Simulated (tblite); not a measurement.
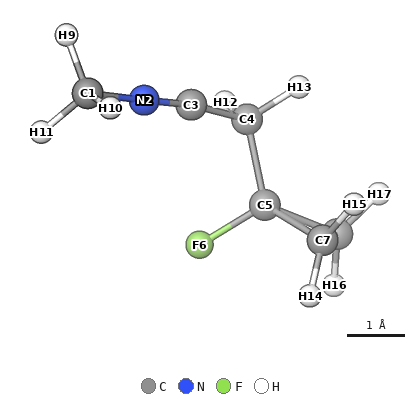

Figure 1. The input geometry (ball-and-stick view, seen at a tilt; atoms are numbered from 1 in the order of the input).

**C6H9FN (charge +1): molecular dynamics (part 1 of 2)**

The run: molecular dynamics of C6H9FN, charge +1. Method and program: GFN2-xTB Langevin dynamics, gas phase (tblite 0.8.0).

**Input**
```
{"job": {"kind": "md", "xc": "GFN2-xTB", "basis": "xTB", "temperature": 200, "steps": 2000, "every": 50}, "charge": 1, "multiplicity": 1}
C      3.354075     0.184437    -0.233906
N      2.083085     0.038000     0.267523
C      1.027699    -0.086104     0.707651
C     -0.309667    -0.297985     1.104101
C     -1.190753    -0.441292    -0.150206
F     -0.725390    -1.471634    -0.917267
C     -1.788892     0.733483    -0.848189
C     -2.665139    -0.223614    -0.080983
H      4.075951     0.183472     0.585692
H      3.422860     1.127567    -0.780144
H      3.568794    -0.646110    -0.910555
H     -0.360798    -1.225357     1.690533
H     -0.667059     0.530352     1.721673
H     -1.833188     0.699683    -1.925766
H     -1.614551     1.720473    -0.448744
H     -3.284126    -0.903280    -0.646231
H     -3.099900     0.089941     0.854907
```

The first line tells a small driver script what to run in tblite; the rest is the geometry in Å.

Command:
```bash
OMP_NUM_THREADS=1 python <driver script> task.json out
```

**What the program printed**
```
t/fs     T/K      E/eV
    0.0   172.7   -669.49186
   25.0   105.9   -669.25829
   50.0   186.6   -669.31432
   75.0   139.6   -669.23525
  100.0   110.7   -669.22145
  125.0   168.2   -669.24076
  150.0   175.7   -669.24115
  175.0   143.9   -669.13292
  200.0   164.2   -669.22209
  225.0   132.0   -669.06112
  250.0   170.9   -669.12429
  275.0   198.3   -669.20138
  300.0   140.9   -669.03986
  325.0   174.0   -669.21254
  350.0   126.5   -669.23321
  375.0   210.4   -669.24773
  400.0   151.5   -669.12205
  425.0   182.7   -669.18320
  450.0   198.0   -669.09223
  475.0   235.2   -669.09281
  500.0   268.0   -669.06926
  525.0   241.4   -669.03583
  550.0   172.1   -669.03059
  575.0   275.1   -669.19845
  600.0   206.9   -669.20250
  625.0   191.4   -669.05205
  650.0   196.4   -669.12060
  675.0   195.7   -669.16079
  700.0   176.5   -669.21148
  725.0   143.0   -669.15822
  750.0   212.8   -669.11430
  775.0   265.1   -669.15546
  800.0   245.4   -669.08699
  825.0   225.9   -669.00987
  850.0   239.5   -669.06849
  875.0   259.7   -669.16232
  900.0   287.7   -669.04630
  925.0   219.3   -668.91248
  950.0   223.6   -669.05122
  975.0   244.7   -669.10518
 1000.0   192.0   -669.02386
```

**Trajectory as extended XYZ (Å, eV, eV/Å), 27 of the 41 frames kept, from step=0 to step=40**
```
17
Properties=species:S:1:pos:R:3:forces:R:3 step=0 time_fs=0.0 energy=-669.49186 temperature=172.7
C     3.3541    0.1844   -0.2339    0.0006   0.0001   0.0012
N     2.0831    0.0380    0.2675   -0.0015   0.0014   0.0010
C     1.0277   -0.0861    0.7077    0.0011  -0.0033  -0.0021
C    -0.3097   -0.2980    1.1041   -0.0022  -0.0018  -0.0069
C    -1.1908   -0.4413   -0.1502   -0.0068  -0.0029  -0.0005
F    -0.7254   -1.4716   -0.9173    0.0049   0.0055   0.0018
C    -1.7889    0.7335   -0.8482   -0.0008   0.0017   0.0003
C    -2.6651   -0.2236   -0.0810   -0.0002  -0.0011  -0.0008
H     4.0760    0.1835    0.5857   -0.0007  -0.0028   0.0038
H     3.4229    1.1276   -0.7801    0.0006   0.0018  -0.0033
H     3.5688   -0.6461   -0.9106   -0.0023  -0.0001  -0.0006
H    -0.3608   -1.2254    1.6905    0.0016   0.0067   0.0021
H    -0.6671    0.5304    1.7217    0.0035  -0.0054  -0.0021
H    -1.8332    0.6997   -1.9258    0.0058  -0.0011   0.0000
H    -1.6146    1.7205   -0.4487   -0.0029   0.0019   0.0028
H    -3.2841   -0.9033   -0.6462    0.0002  -0.0013   0.0075
H    -3.0999    0.0899    0.8549   -0.0007   0.0006  -0.0044
17
Properties=species:S:1:pos:R:3:forces:R:3 step=2 time_fs=50.0 energy=-669.31432 temperature=186.6
C     3.2522    0.1305   -0.2353    0.1898  -0.5529  -0.3063
N     2.0091    0.0419    0.3589   -0.5803   0.0814  -0.3462
C     0.9112   -0.0206    0.7217    1.5643   0.3330  -0.3351
C    -0.4097   -0.2024    1.1202   -0.6938   0.9286  -0.6569
C    -1.2449   -0.4555   -0.1713   -1.1539   0.1566   0.8552
F    -0.7257   -1.4905   -0.8589    0.2515  -0.2873  -0.4006
C    -1.9736    0.6405   -0.8831    0.3253  -1.0321  -0.4410
C    -2.7699   -0.3708   -0.0969    1.1484  -0.2734  -0.2450
H     3.9625   -0.4064    0.4031    0.0419   0.2155  -0.0032
H     3.5587    1.1658   -0.3876   -0.0926   0.0463   0.2436
H     3.2852   -0.3637   -1.2330   -0.3639   0.1748   0.5423
H    -0.4114   -1.0676    1.7546   -0.3619  -0.5176   0.5767
H    -0.8309    0.7059    1.6008    0.2972  -0.5593   0.0330
H    -1.9454    0.6033   -1.9725   -0.2211   0.1010   0.3928
H    -1.8631    1.5889   -0.4322   -0.0558   0.9113   0.0286
H    -3.2827   -1.1803   -0.5847   -0.1262   0.0777  -0.2699
H    -3.2174   -0.0806    0.8262   -0.1688   0.1962   0.3320
17
Properties=species:S:1:pos:R:3:forces:R:3 step=3 time_fs=75.0 energy=-669.23525 temperature=139.6
C     3.2140    0.1015   -0.1842    0.0060  -0.3203  -0.0575
N     1.9176    0.1085    0.3508    2.0820   0.0744  -0.7007
C     0.8743   -0.0024    0.8038   -0.7859   0.0274   0.0417
C    -0.4719   -0.1985    1.1741   -0.1494   0.6712  -0.1178
C    -1.3103   -0.4467   -0.1208   -0.6016   0.0982   1.1537
F    -0.7299   -1.4635   -0.7720    0.7997  -0.6795  -0.7944
C    -2.0115    0.5866   -0.9245   -0.1946  -0.5865   0.1432
C    -2.8169   -0.4957   -0.1963    0.9708   1.2291   0.2438
H     3.8504   -0.6776    0.3315   -0.6524   0.9523  -0.2948
H     3.6927    1.1123   -0.1855   -0.4994  -0.7801   0.3540
H     3.1278   -0.2089   -1.2429   -0.0321   0.0926   0.3492
H    -0.4523   -1.0849    1.8122   -0.3911  -0.0966   0.1403
H    -0.8106    0.6973    1.7296   -0.1273  -0.4672  -0.1470
H    -1.9158    0.3860   -1.9771   -0.0573   0.4562  -0.2635
H    -2.0545    1.6215   -0.6110    0.0420  -0.2507  -0.0631
H    -3.2188   -1.2566   -0.8202   -0.2545  -0.4632  -0.1160
H    -3.3934   -0.2245    0.6648   -0.1551   0.0426   0.1290
17
Properties=species:S:1:pos:R:3:forces:R:3 step=5 time_fs=125.0 energy=-669.24076 temperature=168.2
C     3.0565    0.0408   -0.1274    0.0566  -0.1484   0.9376
N     1.8234   -0.0733    0.4831    0.3227   0.1236  -0.6331
C     0.7392   -0.0584    0.8606   -0.1694  -0.2348   0.1767
C    -0.6306   -0.1646    1.1985    0.7282  -0.6894  -0.2601
C    -1.3527   -0.5437   -0.1353   -0.1928   1.4787   0.7949
F    -0.6480   -1.4710   -0.7924    0.1866  -0.6509  -0.4554
C    -2.0826    0.5533   -0.8772    0.1627  -0.0840  -0.2247
C    -2.8266   -0.5100   -0.1226   -0.8479  -0.9491  -1.1190
H     3.6453   -0.8464    0.0802    0.0379  -0.3274   0.0225
H     3.5766    0.8764    0.3191    0.2198   0.4115   0.1304
H     2.9942    0.1854   -1.1863   -0.3458   0.0423  -0.6275
H    -0.7519   -0.9769    1.9602   -0.0848   0.6444  -0.4099
H    -0.9155    0.8169    1.5535   -0.5370   0.0731   0.3003
H    -2.1708    0.5483   -1.9658    0.2323  -0.2782   0.3941
H    -2.0247    1.5616   -0.5231    0.0353   0.2521   0.3585
H    -3.2547   -1.2294   -0.8352   -0.0622   0.1090   0.5707
H    -3.4363   -0.3810    0.7564    0.2577   0.2274   0.0440
17
Properties=species:S:1:pos:R:3:forces:R:3 step=6 time_fs=150.0 energy=-669.24115 temperature=175.7
C     3.0649    0.0433   -0.0923    1.0624   0.5209   0.0042
N     1.8662   -0.1675    0.5011   -1.2049   0.1010   0.3486
C     0.8053   -0.1673    0.9628    0.7341   0.2340  -0.7516
C    -0.5802   -0.1456    1.1879    0.1374  -1.0858  -0.1221
C    -1.3320   -0.4535   -0.1134   -0.4988   0.1580  -0.0106
F    -0.7188   -1.4087   -0.8362    0.4802  -0.5299  -0.3216
C    -2.1316    0.5391   -0.8703   -0.1298   1.6230  -0.5154
C    -2.8218   -0.5094   -0.0684   -0.2876  -0.3105   0.0661
H     3.6205   -0.8828   -0.2078    0.0762  -0.2128   0.1508
H     3.6524    0.7665    0.5093   -0.1312  -0.3758  -0.1697
H     2.9448    0.4742   -1.0904   -0.2371  -0.0057  -0.0031
H    -0.8521   -0.9507    1.8837    0.0244   0.2917   0.3016
H    -0.8869    0.8277    1.4916   -0.2533   0.7020   0.6938
H    -2.1241    0.5364   -1.9761   -0.0387  -0.2378   0.8686
H    -2.2428    1.5596   -0.4634    0.3523  -0.5485  -0.3527
H    -3.2940   -1.3139   -0.5819   -0.1717  -0.4789  -0.3198
H    -3.3567   -0.2414    0.8258    0.0863   0.1551   0.1330
17
Properties=species:S:1:pos:R:3:forces:R:3 step=8 time_fs=200.0 energy=-669.22209 temperature=164.2
C     3.1453    0.0011    0.0630    0.9532  -0.3164  -1.5154
N     1.8487    0.0377    0.4027   -1.8352  -0.0821   0.7939
C     0.7449   -0.0165    0.7449    1.8451   0.0563  -0.2392
C    -0.5756   -0.1906    1.1291   -0.8171   0.6185   0.3293
C    -1.4410   -0.4098   -0.0961    0.4243  -0.8759  -0.5009
F    -0.7209   -1.2947   -0.8515   -0.0206  -0.5068  -0.7775
C    -2.2395    0.6113   -0.8052   -0.0764  -0.6564  -0.0963
C    -2.9111   -0.5654   -0.0638    0.2316   0.9553   0.2224
H     3.4253   -1.0291   -0.2072    0.0423   0.0908   0.3549
H     3.8095    0.4324    0.7867    0.1820   0.0481   0.6669
H     3.2879    0.5709   -0.8589   -0.0303   0.2064  -0.1647
H    -0.6443   -1.0627    1.7753   -0.0255  -0.1135   0.3222
H    -0.9395    0.7154    1.5924   -0.1137   0.2502   0.6540
H    -2.1675    0.5876   -1.8996   -0.3123  -0.0117   0.5815
H    -2.2236    1.5934   -0.3770   -0.3612   0.2487   0.0280
H    -3.3597   -1.3617   -0.6129   -0.0617  -0.2071  -0.4412
H    -3.3931   -0.4202    0.8969   -0.0244   0.2957  -0.2179
17
Properties=species:S:1:pos:R:3:forces:R:3 step=9 time_fs=225.0 energy=-669.06112 temperature=132.0
C     3.1991   -0.0411    0.1079   -0.3697   0.4724   0.0140
N     1.8465    0.1741    0.3335   -2.0308  -0.4991   0.9724
C     0.7462    0.1251    0.7444    2.3610  -0.1515  -0.6625
C    -0.5797   -0.1064    1.1738   -0.7477   0.6331  -0.6292
C    -1.4636   -0.4347   -0.0932    0.4125   0.4080  -0.5805
F    -0.7832   -1.3549   -0.9014   -0.3498   0.9124   0.5269
C    -2.3257    0.6840   -0.7266   -0.0998  -1.1040   1.2148
C    -2.9305   -0.5842   -0.0910   -0.6002   0.7993   0.6158
H     3.3973   -1.0764   -0.1459   -0.1461  -0.2147  -0.0401
H     3.7531    0.2488    0.9866    0.1648  -0.0746   0.6135
H     3.5901    0.6035   -0.6666   -0.2154   0.1901  -0.5489
H    -0.5707   -0.9491    1.8867   -0.0125   0.1587  -0.2107
H    -1.0267    0.7983    1.6674    0.4086  -0.7073  -0.2885
H    -2.5125    0.7798   -1.7918    0.5834   0.1174   0.3364
H    -2.4024    1.6083   -0.0989    0.0907  -0.9186  -0.9359
H    -3.3123   -1.3563   -0.7416    0.0214   0.0808  -0.1472
H    -3.5507   -0.4769    0.8067    0.5294  -0.1022  -0.2502
17
Properties=species:S:1:pos:R:3:forces:R:3 step=11 time_fs=275.0 energy=-669.20138 temperature=198.3
C     3.1479    0.1264    0.0312    1.4516   0.3836   0.3154
N     1.8594    0.1988    0.4621    3.5099   0.1029  -1.1202
C     0.7638    0.2056    0.7065   -3.2216  -0.2174   0.8639
C    -0.5593   -0.0592    1.1023   -0.0681   0.7814   0.0904
C    -1.4534   -0.3807   -0.0755   -1.1386  -0.4581  -0.4248
F    -0.8437   -1.2857   -0.9123    0.1131   0.0348   0.1324
C    -2.4486    0.5405   -0.7471    1.0394  -1.0638  -0.4892
C    -2.9436   -0.5669    0.1108    0.6512  -0.1936  -0.3709
H     3.3521   -0.8804   -0.3413   -0.0705   0.0481  -0.1016
H     3.8652    0.3270    0.8651   -0.6025  -0.1858  -0.2783
H     3.4066    0.8804   -0.7303   -0.4261  -0.2536   0.0561
H    -0.4659   -0.8924    1.7982   -0.2673  -0.2696   0.1958
H    -0.9588    0.8214    1.6096   -0.1542  -0.0232   0.1973
H    -2.4820    0.3196   -1.8094   -0.1907   0.5335   0.0699
H    -2.4925    1.5396   -0.4231   -0.1989   0.9104   0.0874
H    -3.4110   -1.4000   -0.3571   -0.0980  -0.4979  -0.3814
H    -3.3817   -0.3571    1.0382   -0.3288   0.3685   1.1579
17
Properties=species:S:1:pos:R:3:forces:R:3 step=12 time_fs=300.0 energy=-669.03986 temperature=140.9
C     3.1812    0.2388   -0.0208   -0.2520   0.6488  -0.5790
N     1.8747    0.2314    0.4639   -0.9158  -0.7806   0.2181
C     0.7713    0.0193    0.7826    0.7985   0.9801  -0.2859
C    -0.6302    0.0237    1.1247    1.2048  -0.4269  -1.2922
C    -1.5104   -0.3779   -0.1032   -0.7402   0.6235   0.2866
F    -0.8485   -1.2653   -0.8505    0.5780  -0.8088  -0.6742
C    -2.5673    0.4696   -0.8047    1.0414   0.7953  -0.0916
C    -2.9559   -0.6092    0.1658   -0.7382  -0.3691   0.5596
H     3.4516   -0.7088   -0.5144   -0.2540   0.2269   0.3036
H     3.9335    0.5126    0.7241   -0.3554  -0.3010   0.3311
H     3.2556    1.0594   -0.7703   -0.2220  -0.4565   0.1865
H    -0.7852   -0.7269    1.8808   -0.0617  -0.4182   0.5060
H    -0.9038    0.9851    1.5038   -0.1787   0.7109   0.2491
H    -2.6461    0.3561   -1.9406   -0.0540   0.1319   1.9591
H    -2.6196    1.4998   -0.3905   -0.1704  -0.7198  -0.8048
H    -3.4475   -1.5124   -0.2084    0.2999   0.3778   0.1712
H    -3.2844   -0.3131    1.1884    0.0200  -0.2143  -1.0433
17
Properties=species:S:1:pos:R:3:forces:R:3 step=14 time_fs=350.0 energy=-669.23321 temperature=126.5
C     3.1148    0.4712    0.0975    1.1254  -0.9958  -0.0531
N     1.8261    0.1691    0.4017    0.7474   0.5815  -0.2119
C     0.7505    0.2289    0.7810   -1.3645  -0.4235   0.4666
C    -0.6028    0.1079    1.1512   -0.3126   0.4112   0.2916
C    -1.4747   -0.4328    0.0160   -0.0241  -0.8611  -0.6054
F    -0.7860   -1.3703   -0.7577   -0.1377   0.6000   0.5428
C    -2.4538    0.4157   -0.7000   -0.1976  -1.1628   0.4805
C    -2.9390   -0.7318    0.1876    1.2328   1.0490  -0.8854
H     3.5492   -0.3589   -0.4860   -0.1263   0.1510   0.1522
H     3.7072    0.5964    1.0039    0.0034  -0.1868   0.2633
H     3.2555    1.3725   -0.4594   -0.3628   0.6699  -0.5542
H    -0.7504   -0.5321    2.0353    0.3351   0.0778  -0.0709
H    -0.9436    1.1333    1.4139   -0.0035  -0.4058  -0.0398
H    -2.5671    0.3089   -1.7433    0.0013  -0.1841  -0.8835
H    -2.5994    1.3932   -0.3650   -0.1812   1.2650   0.4702
H    -3.2772   -1.5849   -0.3308   -0.3411  -0.7909  -0.3218
H    -3.4387   -0.5106    1.0821   -0.3939   0.2052   0.9589
17
Properties=species:S:1:pos:R:3:forces:R:3 step=15 time_fs=375.0 energy=-669.24773 temperature=210.4
C     3.1226    0.5070    0.1500   -0.3085  -0.5214  -0.6639
N     1.7653    0.3512    0.4022    1.0362   0.1184  -0.0763
C     0.7186    0.2333    0.8594   -1.3406   0.1114   0.2549
C    -0.6556    0.0382    1.2384    0.9053  -0.7300  -0.0038
C    -1.4763   -0.4483    0.0329    0.3938  -0.5492   0.5061
F    -0.7018   -1.3319   -0.6690   -0.1699  -0.0632  -0.2050
C    -2.4437    0.3970   -0.6603   -0.4502   1.0486  -1.7662
C    -2.9375   -0.7402    0.1887   -0.2411   0.4437   0.4352
H     3.5531   -0.3429   -0.4184   -0.5330   0.3116   0.1960
H     3.6495    0.5969    1.0662    0.4508  -0.1819   1.1623
H     3.3572    1.4273   -0.3673   -0.4006   0.2719  -0.5079
H    -0.6736   -0.7902    1.9815    0.1305   0.3824  -0.1127
H    -1.1162    0.9168    1.6702    0.1078   0.2925   0.1265
H    -2.4963    0.3735   -1.7805    0.0093  -0.2042   1.2098
H    -2.5911    1.4129   -0.2870    0.0130  -0.3446  -0.1361
H    -3.3411   -1.6340   -0.2604    0.0572   0.0863  -0.0437
H    -3.4404   -0.4191    1.1112    0.3402  -0.4724  -0.3754
17
Properties=species:S:1:pos:R:3:forces:R:3 step=17 time_fs=425.0 energy=-669.18320 temperature=182.7
C     2.9437    0.5945    0.2228   -0.1796   0.6529   0.8030
N     1.6178    0.5464    0.6527    0.9755  -0.0822  -0.0446
C     0.5641    0.3675    1.0807    0.5130  -0.0845  -0.5635
C    -0.7561   -0.0080    1.3455   -0.2807   0.5841   0.2336
C    -1.4822   -0.4611    0.0495    0.8683   1.3275   0.8336
F    -0.7147   -1.2927   -0.6712    0.3891  -0.6565  -0.2231
C    -2.3133    0.4947   -0.7372    0.0758  -0.7398   0.1166
C    -2.9419   -0.5908    0.0445   -0.4842  -1.1353   0.9415
H     3.1087   -0.2162   -0.4535    0.0960  -0.7093  -0.3848
H     3.6725    0.5474    1.0632   -0.6457  -0.0550  -0.3255
H     3.1321    1.5172   -0.3242   -0.1503   0.1974   0.0324
H    -0.6930   -0.7789    2.1200   -0.2741  -0.2391  -0.0519
H    -1.2772    0.8680    1.7630   -0.1272  -0.2549  -0.0133
H    -2.2519    0.4193   -1.7793    0.0105  -0.3008  -1.2993
H    -2.5337    1.4576   -0.4337   -0.0064   1.7142   0.7191
H    -3.2507   -1.5120   -0.3784   -0.6410  -0.4403  -0.6842
H    -3.4484   -0.3868    0.9760   -0.1390   0.2215  -0.0897
17
Properties=species:S:1:pos:R:3:forces:R:3 step=18 time_fs=450.0 energy=-669.09223 temperature=198.0
C     2.8724    0.6777    0.2603   -0.7595  -0.9346   0.0494
N     1.6028    0.5048    0.7908   -0.7703   0.1437   0.2493
C     0.4916    0.4501    1.1349    2.0711  -0.6752  -0.8295
C    -0.8103   -0.0038    1.3817    0.1049  -0.7325  -0.2464
C    -1.4951   -0.4235    0.0347    0.2095  -0.3035   0.7206
F    -0.7231   -1.3395   -0.6872   -0.5183   0.7790   0.9087
C    -2.2742    0.5426   -0.7309   -0.6062   1.6944  -0.7188
C    -3.0034   -0.5570    0.0128    0.9099  -0.8027  -1.9597
H     3.0741   -0.1489   -0.4264   -0.0100  -0.2212   0.1793
H     3.6518    0.7624    0.9886    0.2452  -0.2045   0.7543
H     2.8964    1.5524   -0.3181   -0.0852   1.4564  -0.8693
H    -0.7480   -0.9512    1.9537    0.0405   0.4146   0.1840
H    -1.2811    0.7883    1.9579   -0.7459  -0.1768  -0.1059
H    -2.1310    0.5120   -1.8284   -0.4762  -0.0842   0.7864
H    -2.4303    1.5833   -0.3599    0.3983  -0.9356  -0.3246
H    -3.3913   -1.3474   -0.6559    0.2314   0.3407   0.6900
H    -3.5920   -0.3712    0.8703   -0.2393   0.2420   0.5322
17
Properties=species:S:1:pos:R:3:forces:R:3 step=20 time_fs=500.0 energy=-669.06926 temperature=268.0
C     2.8016    0.8245    0.3848    0.7799   0.9092   0.3107
N     1.5090    0.6156    0.8078    1.2944  -0.1008  -0.3493
C     0.5283    0.1912    1.2204   -1.5240   0.1334  -0.5514
C    -0.8435   -0.1655    1.3751    0.0031   1.1021   0.9960
C    -1.5645   -0.4062    0.0712    0.7750  -0.1871  -1.9025
F    -0.8352   -1.3769   -0.6005   -0.2901   0.1208  -0.1284
C    -2.1378    0.7160   -0.8076    0.0649  -2.1609   0.7026
C    -3.0267   -0.3701   -0.2012    1.1214   1.5686   0.6879
H     3.1396    0.0167   -0.2823   -0.2567   0.2588   0.1078
H     3.5026    0.8628    1.2622   -0.5896  -0.0366  -0.5935
H     2.8721    1.8271   -0.1318   -0.1705  -1.0038   0.4001
H    -0.8190   -1.0038    2.0720   -0.4804  -0.3177  -0.0012
H    -1.4000    0.6872    1.8051    0.3077  -0.2236   0.4177
H    -1.9927    0.7389   -1.8647    0.2402  -0.2777  -0.2979
H    -2.2054    1.6549   -0.3778   -0.0061   1.5870   0.6969
H    -3.3643   -1.0640   -0.9007   -0.7511  -1.0734  -0.4974
H    -3.6252   -0.0393    0.6241   -0.5180  -0.2983   0.0019
```

Timing: the tblite run behind this (17 atoms in its input) took 12 s of wall time on one thread of Intel Xeon at 2.8 GHz, with a peak memory of 0.18 GiB. The host was shared with other jobs.
